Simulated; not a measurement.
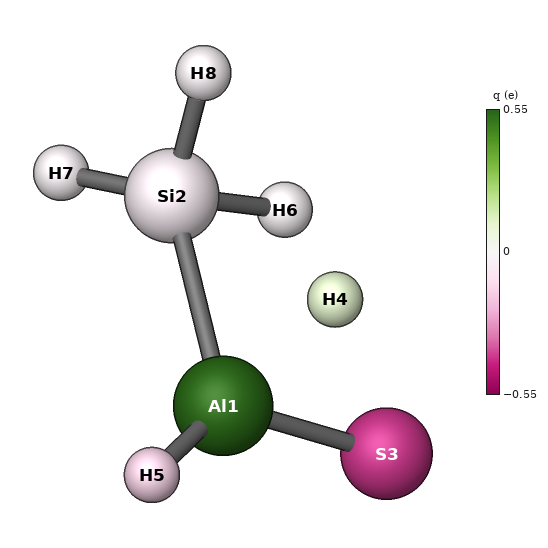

Atoms are coloured by their Mulliken charges. Geometry: start. Method: RKS PBE0-D4/def2-SVP.

> Which atom carries the highest charge (most positive or least negative)?

Al1 (0.53 e).

> And the lowest?

S3 (−0.40 e).

Give the Mulliken charges atom by atom.

```csv
atom,value (e)
Al1,0.53
Si2,−0.04
S3,−0.40
H4,0.11
H5,−0.13
H6,−0.02
H7,−0.02
H8,−0.02
```

Mulliken values depend strongly on the basis set and can even reverse the polarity of a bond.

Time and hardware: the PBE0-D4/def2-SVP run behind this (8 atoms in its input) took 39 s on 2 threads of Arm Neoverse V2. The host was shared, so the time is rough. The program was a development build.
